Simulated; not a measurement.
# H3NSi: ladder of basis sets in Python

How does the energy of H3NSi converge with the basis? A script is to give a ladder of basis sets; the system is H3NSi.

Computed with an electronic-structure code through its Python package. The levels of theory stand in the script.

## 1. Starting point

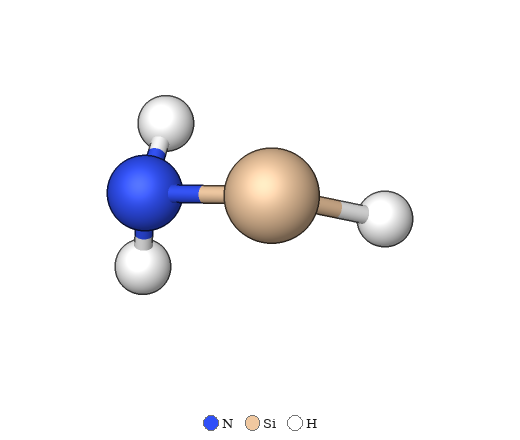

The structure that the script starts from, seen from a chosen angle (nitrogen blue, silicon light orange, hydrogen white).

The script holds or builds the structure itself.

## 2. Script

Contents of basis_h3nsi.py:

```python
# -*- coding: utf-8 -*-
import dft
from ase import Atoms

atoms = Atoms(["N", "Si", "H", "H", "H"], positions=[
    (-0.2074, -0.6667, 0.4289),
    (0.4737, 0.9001, 0.5943),
    (0.2725, -1.2105, -0.2086),
    (-1.0805, -0.5159, -0.0567),
    (0.5916, 1.4193, -0.7993),
])
geometry = dft.Crystal.molecule_from_ase(atoms)

setup = geometry.calculation().functional("hf")

energies = {}
for basis in ["STO-3G", "6-31G", "6-31G*", "def2-SVP", "def2-SVPD", "def2-TZVP", "def2-TZVPP"]:
    report = setup.basis(gaussian=basis).run().report
    size = report["n_frozen"] + report["n_occupied"][0] + report["n_virtual"][0]
    energies[basis] = (report["reference_energy_ev"] / 27.211386246, report["free_energy_ev"] / 27.211386246)
    print(f"{basis:14s} {size:4d} orbitals  reference {energies[basis][0]:14.6f} Ha  total {energies[basis][1]:14.6f} Ha")

last = energies["def2-TZVPP"][1]
for basis, (_, total) in energies.items():
    print(f"{basis:14s} lies {27.211386 * (total - last):9.4f} eV above def2-TZVPP")
```

## 3. The calls as engine input

The engine receives this input (first run):

```yaml
crystal:
  periodic: [false, false, false]
  atoms:
    - { symbol: "N", position_ang: [-0.2074, -0.6667, 0.4289] }
    - { symbol: Si, position_ang: [0.4737, 0.9001, 0.5943] }
    - { symbol: H, position_ang: [0.2725, -1.2105, -0.2086] }
    - { symbol: H, position_ang: [-1.0805, -0.5159, -0.0567] }
    - { symbol: H, position_ang: [0.5916, 1.4193, -0.7993] }
basis:
  gaussian:
    orbitals: STO-3G
hamiltonian:
  xc: hf
```

## 4. Launch

Run with:

```sh
$ python basis_h3nsi.py
```

Standard output:

```text
STO-3G           17 orbitals  reference    -340.991966 Ha  total    -340.991966 Ha
6-31G            28 orbitals  reference    -344.974928 Ha  total    -344.974928 Ha
6-31G*           40 orbitals  reference    -345.040793 Ha  total    -345.040793 Ha
def2-SVP         47 orbitals  reference    -344.927855 Ha  total    -344.927855 Ha
def2-SVPD        68 orbitals  reference    -344.936557 Ha  total    -344.936557 Ha
def2-TZVP        86 orbitals  reference    -345.101354 Ha  total    -345.101354 Ha
def2-TZVPP      115 orbitals  reference    -345.103704 Ha  total    -345.103704 Ha
STO-3G         lies  111.8861 eV above def2-TZVPP
6-31G          lies    3.5042 eV above def2-TZVPP
6-31G*         lies    1.7119 eV above def2-TZVPP
def2-SVP       lies    4.7851 eV above def2-TZVPP
def2-SVPD      lies    4.5483 eV above def2-TZVPP
def2-TZVP      lies    0.0639 eV above def2-TZVPP
def2-TZVPP     lies    0.0000 eV above def2-TZVPP
```

Wall time 2.3 s (1 thread of Arm Neoverse V1, shared host); peak memory 0.2 GiB.

## 5. What changed from run to run

The engine's inputs for some of the other runs:

Run 2, against run 1:

```diff
@@ -11 +11 @@
-    orbitals: STO-3G
+    orbitals: "6-31G"
```

Run 4, against run 1:

```diff
@@ -11 +11 @@
-    orbitals: STO-3G
+    orbitals: def2-SVP
```

Run 5, against run 1:

```diff
@@ -11 +11 @@
-    orbitals: STO-3G
+    orbitals: def2-SVPD
```

## 6. What each run gave

One row for each of the 7 runs:

| run | basis | energy (eV) | SCF cycles | CPU time (s) |
| --- | --- | --- | --- | --- |
| 1 | STO-3G | -9278.8641 | 9 | 0.05 |
| 2 | 6-31G | -9387.2460 | 11 | 0.14 |
| 3 | 6-31G* | -9389.0383 | 11 | 0.16 |
| 4 | def2-SVP | -9385.9651 | 10 | 0.17 |
| 5 | def2-SVPD | -9386.2019 | 10 | 0.26 |
| 6 | def2-TZVP | -9390.6862 | 12 | 0.35 |
| 7 | def2-TZVPP | -9390.7502 | 12 | 0.64 |

## 7. What came out

| quantity | value |
| --- | --- |
| runs compared | 7 |
| change of the total from set to set | -108.382, -1.792, +3.073, -0.237, -4.484, -0.064 eV |

Against STO-3G: 6-31G -3983.0 mHa, 6-31G* -4048.8 mHa, def2-SVP -3935.9 mHa, def2-SVPD -3944.6 mHa, def2-TZVP -4109.4 mHa and def2-TZVPP -4111.7 mHa. The last step alone is -2.35 mHa (these two sets differ little on atoms other than hydrogen). Notes:
- The drop along the ladder measures the basis error, and is no property of the molecule.
- The geometry is a force-field or estimated start, not a minimum of this method, and the last set is no limit. Much of the fall in a total is atomic energy, which cancels in bond and reaction energies.
- Totals across families of basis sets mostly measure their core functions.
